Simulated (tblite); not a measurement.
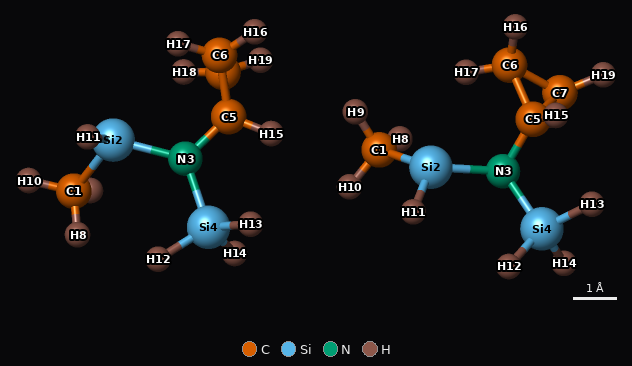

Two geometries of C4H12NSi2 (multiplicity 2), drawn at one scale. One is the start of a relaxation, the other its converged end. A ball-and-stick model, seen at a tilt.

The calculation used tblite, GFN2-xTB geometry optimisation, gas phase. 

Which geometry has the lower energy?

Answer. The left one is the relaxed one. The largest move after the best rigid fit is that of H9, 2.69 Å. Largest moves by element: H 2.69 Å, C 1.02 Å, Si 0.76 Å, N 0.42 Å. Some distances before and after: C1–Si2 1.845 → 1.899 Å, C6–H16 1.122 → 1.079 Å, N3–Si4 1.768 → 1.734 Å, C5–C7 1.532 → 1.498 Å. Bond angles that change, for instance: N3–C5–C7 111.3° → 121.4°, Si2–N3–Si4 114.0° → 123.4°, Si2–N3–C5 110.7° → 120.0°. Among other motions, torsion angles change about C1–Si2 by about 70°. The energy falls by 21.1 kcal/mol in 232 geometry steps. The run took 7.4 s on 1 thread of Intel(R) Xeon(R) Processor @ 2.50GHz, on a shared host.
